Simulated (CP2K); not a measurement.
**GFN1-xTB run of C3H9BN2 (SMILES C[C@@H]1C[N@]1BN)**

Aim: the energy difference between two shapes of C3H9BN2 at GFN1-xTB, from 2 runs. Input form: an ASE script.

The calculation is run with CP2K 2026.2.

## Step 1: Starting point

C3H9BN2 has 15 atoms, charge 0, and is taken as a singlet. SMILES: `C[C@@H]1C[N@]1BN`. Geometry: relaxed at GFN2-xTB. This is one conformer, not always the lowest.

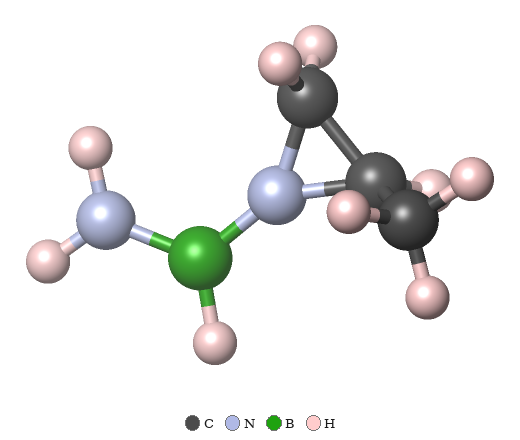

Viewed from a chosen angle; carbon dark grey, nitrogen light blue, boron green, hydrogen pink.

## Step 2: Energy and gradient at GFN1-xTB

Input file run.py:

```python
import numpy as np
from ase import Atoms
from ase.calculators.cp2k import CP2K

atoms = Atoms(['C', 'C', 'C', 'N', 'B', 'N', 'H', 'H', 'H', 'H', 'H', 'H', 'H', 'H', 'H'],
              positions=[(-0.039590, -1.811890, -1.152010),
                         (0.532170, -0.419210, -1.016710),
                         (1.340740, -0.043630, 0.177160),
                         (0.021760, 0.446490, -0.021080),
                         (-1.048610, 1.164360, 0.492250),
                         (-0.925600, 1.819430, 1.728300),
                         (-0.929330, -1.791440, -1.778000),
                         (0.691520, -2.478510, -1.606430),
                         (-0.315010, -2.199870, -0.174220),
                         (0.798880, 0.040600, -1.968990),
                         (1.495460, -0.783450, 0.957610),
                         (2.163380, 0.657560, 0.066660),
                         (-2.049370, 1.222670, -0.116560),
                         (-0.082930, 1.802220, 2.274780),
                         (-1.653500, 2.374660, 2.137250)])
atoms.set_cell([12.2, 12.9, 12.2])
atoms.center()
template = """
&FORCE_EVAL
  METHOD QS
  &DFT
    &QS
      METHOD XTB
      EPS_DEFAULT 1.0E-10
      &XTB
        GFN_TYPE 1
        CHECK_ATOMIC_CHARGES F
      &END XTB
    &END QS
    &POISSON
      PERIODIC NONE
      POISSON_SOLVER ANALYTIC
    &END POISSON
    &SCF
      SCF_GUESS ATOMIC
      EPS_SCF 1.0E-06
      MAX_SCF 150
      &DIAGONALIZATION
        ALGORITHM STANDARD
      &END DIAGONALIZATION
      &MIXING
        METHOD DIRECT_P_MIXING
        ALPHA 0.4
      &END MIXING
    &END SCF
    &PRINT
      &MOMENTS
        PERIODIC F
        REFERENCE COM
        MAX_MOMENT 1
      &END MOMENTS
      &MO ON
        ENERGIES T
        OCCUPATION_NUMBERS T
        NDIGITS 6
        &EACH
          QS_SCF 0
        &END EACH
        ADD_LAST NUMERIC
      &END MO
      &HIRSHFELD OFF
      &END HIRSHFELD
    &END PRINT
  &END DFT
  &SUBSYS
  &END SUBSYS
&END FORCE_EVAL
"""
calc = CP2K(command="cp2k.psmp -s", label="molecule", inp=template, basis_set=None, basis_set_file=None, potential_file=None, pseudo_potential=None, xc=None, cutoff=None, max_scf=None, charge=None, uks=False,
            force_eval_method=None, print_level="LOW", poisson_solver=None, stress_tensor=False)
atoms.calc = calc
print("E / eV:", round(atoms.get_potential_energy(), 6))
forces = atoms.get_forces()
print(np.array2string(forces, precision=5, suppress_small=True))
print("largest force / (eV/A): %.4f" % np.linalg.norm(forces, axis=1).max())
```

Started as:

```sh
$ OMP_NUM_THREADS=1 python run.py
```

What it wrote:

```text
E / eV: -517.436885
[[-0.09424  0.02554  0.09965]
 [ 0.18467  0.08805 -0.07746]
 [ 0.13637 -0.14554 -0.05498]
 [ 0.36682 -0.24624 -0.12758]
 [-0.42356  0.13084  0.04928]
 [ 0.20498  0.2111   0.45554]
 [-0.06582 -0.00069 -0.06025]
 [ 0.05424 -0.02224 -0.02445]
 [-0.02594 -0.07194  0.07679]
 [-0.02342  0.06126 -0.06978]
 [-0.03665 -0.01428  0.10401]
 [ 0.02315  0.08245 -0.00001]
 [-0.26471  0.01747 -0.16822]
 [-0.01243 -0.04431 -0.07444]
 [-0.02346 -0.07149 -0.12811]]
largest force / (eV/A): 0.5423
```

molecule.out (excerpt; [...] marks lines left out):

```text
CP2K| version string:                                       CP2K version 2026.2
[...]
 GLOBAL| Method name                                                        CP2K
[...]
 GLOBAL| Run type                                                   ENERGY_FORCE
[...]
 *** WARNING in qs_kind_types.F:2330 :: Information provided in the input ***
 *** file regarding BASIS for KIND <C> will be ignored!                   ***
 *** WARNING in qs_kind_types.F:2330 :: Information provided in the input ***
 *** file regarding BASIS for KIND <N> will be ignored!                   ***
 *** WARNING in qs_kind_types.F:2330 :: Information provided in the input ***
 *** file regarding BASIS for KIND <B> will be ignored!                   ***
 *** WARNING in qs_kind_types.F:2330 :: Information provided in the input ***
 *** file regarding BASIS for KIND <H> will be ignored!                   ***
[...]
                             - Atoms:                                         15
[...]
                             - Spherical basis functions:                     42
[...]
 Number of electrons:                                                         34
[...]
     1 P_Mix/Diag. 0.40E+00    0.0     0.44240698       -18.9474391220 -1.89E+01
[...]
    15 DIIS/Diag.  0.41E-06    0.0     0.00000055       -19.0154564504 -4.99E-12
  *** SCF run converged in    15 steps ***
[...]
 TB_DIPOLE| Moment [Debye]          0.92014344      -0.35239688       0.36089137
 TB_DIPOLE| Derivative [a.u.]       0.00000000       0.00000000       0.00000000
[...]
 ENERGY| Total FORCE_EVAL ( QS ) energy [hartree]            -19.015456450384132
[...]
```

Run time: 0.91 s. Hardware: 1 thread of Arm Neoverse V1, shared host.

## Step 3: The distorted shape at the same level

Input file calc.py:

```python
import numpy as np
from ase import Atoms
from ase.calculators.cp2k import CP2K

atoms = Atoms(['C', 'C', 'C', 'N', 'B', 'N', 'H', 'H', 'H', 'H', 'H', 'H', 'H', 'H', 'H'],
              positions=[(-0.046174, -1.832716, -1.167056),
                         (0.521486, -0.423174, -1.031193),
                         (1.346240, -0.026817, 0.232358),
                         (0.045404, 0.462876, -0.052524),
                         (-1.066518, 1.164492, 0.462511),
                         (-0.889984, 1.832389, 1.734826),
                         (-0.943933, -1.788310, -1.764784),
                         (0.679443, -2.482597, -1.610544),
                         (-0.328852, -2.214238, -0.178277),
                         (0.794850, 0.001720, -1.965582),
                         (1.453176, -0.795480, 0.943422),
                         (2.158601, 0.643234, 0.091705),
                         (-2.039027, 1.248394, -0.151081),
                         (-0.056763, 1.796716, 2.260669),
                         (-1.645525, 2.355587, 2.138475)])
atoms.set_cell([12.2, 12.8, 12.2])
atoms.center()
cp2k_input = """
&FORCE_EVAL
    METHOD QS
    &DFT
        CHARGE 0
        MULTIPLICITY 1
        &QS
            METHOD XTB
            EPS_DEFAULT 1.0E-10
            &XTB
                GFN_TYPE 1
                CHECK_ATOMIC_CHARGES F
            &END XTB
        &END QS
        # cluster boundary conditions
        &POISSON
            PERIODIC NONE
            POISSON_SOLVER ANALYTIC
        &END POISSON
        # self-consistent field
        &SCF
            SCF_GUESS ATOMIC
            EPS_SCF 1.0E-06
            MAX_SCF 150
            &DIAGONALIZATION
                ALGORITHM STANDARD
            &END DIAGONALIZATION
            &MIXING
                METHOD DIRECT_P_MIXING
                ALPHA 0.4
            &END MIXING
        &END SCF
        &PRINT
            &MOMENTS
                PERIODIC F
                REFERENCE COM
                MAX_MOMENT 1
            &END MOMENTS
            &MO ON
                ENERGIES T
                OCCUPATION_NUMBERS T
                NDIGITS 6
                &EACH
                    QS_SCF 0
                &END EACH
                ADD_LAST NUMERIC
            &END MO
            &HIRSHFELD OFF
            &END HIRSHFELD
        &END PRINT
    &END DFT
    &SUBSYS
    &END SUBSYS
&END FORCE_EVAL
"""
calculator = CP2K(command="cp2k.psmp -s", label="mol", inp=cp2k_input, basis_set=None, basis_set_file=None, potential_file=None, pseudo_potential=None, xc=None, cutoff=None, max_scf=None, charge=None, uks=False,
            force_eval_method=None, print_level="LOW", poisson_solver=None, stress_tensor=False)
atoms.calc = calculator
print("E / eV:", round(atoms.get_potential_energy(), 6))
forces = atoms.get_forces()
print(np.array2string(forces, precision=5, suppress_small=True))
print("largest force / (eV/A): %.4f" % np.linalg.norm(forces, axis=1).max())
```

Started as:

```sh
$ OMP_NUM_THREADS=1 python calc.py
```

What it wrote:

```text
E / eV: -517.249959
[[-0.3454   0.76513  1.05279]
 [ 0.92631 -0.35108  1.59702]
 [-1.33135 -0.45347 -2.47883]
 [-0.90078  0.38344  0.48967]
 [ 1.13571  0.29823  1.24968]
 [-1.0414  -0.4221  -1.42882]
 [-0.24059 -0.08951 -0.32696]
 [ 0.37734 -0.38205 -0.31029]
 [ 0.1018  -0.015   -0.16606]
 [ 0.3394   0.48644 -0.85484]
 [ 0.14591 -0.6779   1.05039]
 [ 0.67613  0.50965  0.0329 ]
 [-0.5982   0.03954 -0.28816]
 [ 0.60572 -0.05809  0.36294]
 [ 0.14939 -0.03322  0.01857]]
largest force / (eV/A): 2.8500
```

mol.out (excerpt; [...] marks lines left out):

```text
CP2K| version string:                                       CP2K version 2026.2
[...]
 GLOBAL| Method name                                                        CP2K
[...]
 GLOBAL| Run type                                                   ENERGY_FORCE
[...]
 *** WARNING in qs_kind_types.F:2330 :: Information provided in the input ***
 *** file regarding BASIS for KIND <C> will be ignored!                   ***
 *** WARNING in qs_kind_types.F:2330 :: Information provided in the input ***
 *** file regarding BASIS for KIND <N> will be ignored!                   ***
 *** WARNING in qs_kind_types.F:2330 :: Information provided in the input ***
 *** file regarding BASIS for KIND <B> will be ignored!                   ***
 *** WARNING in qs_kind_types.F:2330 :: Information provided in the input ***
 *** file regarding BASIS for KIND <H> will be ignored!                   ***
[...]
                             - Atoms:                                         15
[...]
                             - Spherical basis functions:                     42
[...]
 Number of electrons:                                                         34
[...]
     1 P_Mix/Diag. 0.40E+00    0.0     0.42831756       -18.9404316449 -1.89E+01
[...]
    16 DIIS/Diag.  0.11E-05    0.0     0.00000082       -19.0085870735 -6.41E-12
  *** SCF run converged in    16 steps ***
[...]
 TB_DIPOLE| Moment [Debye]          0.77554548      -0.44043035       0.31749404
 TB_DIPOLE| Derivative [a.u.]       0.00000000       0.00000000       0.00000000
[...]
 ENERGY| Total FORCE_EVAL ( QS ) energy [hartree]            -19.008587073548892
[...]
```

Run time: 0.87 s. Hardware: 1 thread of Arm Neoverse V1, shared host.

## Step 4: Summary of results

Level: GFN1-xTB.

```
                                                  quantity          value
                                 first shape: total energy   -19.01546 Eh
    first shape: dipole moment (from atomic charges alone)         1.05 D
                                  first shape: HOMO energy      -10.22 eV
                            first shape: dispersion energy  -12.88 kJ/mol
                             distorted shape: total energy   -19.00859 Eh
distorted shape: dipole moment (from atomic charges alone)         0.95 D
                              distorted shape: HOMO energy      -10.20 eV
                        distorted shape: dispersion energy  -12.89 kJ/mol
                    energy change with the atoms displaced       0.187 eV
```

With the atoms displaced the energy rises by 0.19 eV (18.0 kJ/mol). The first shape isn't relaxed at this level, so the change isn't measured from a minimum.
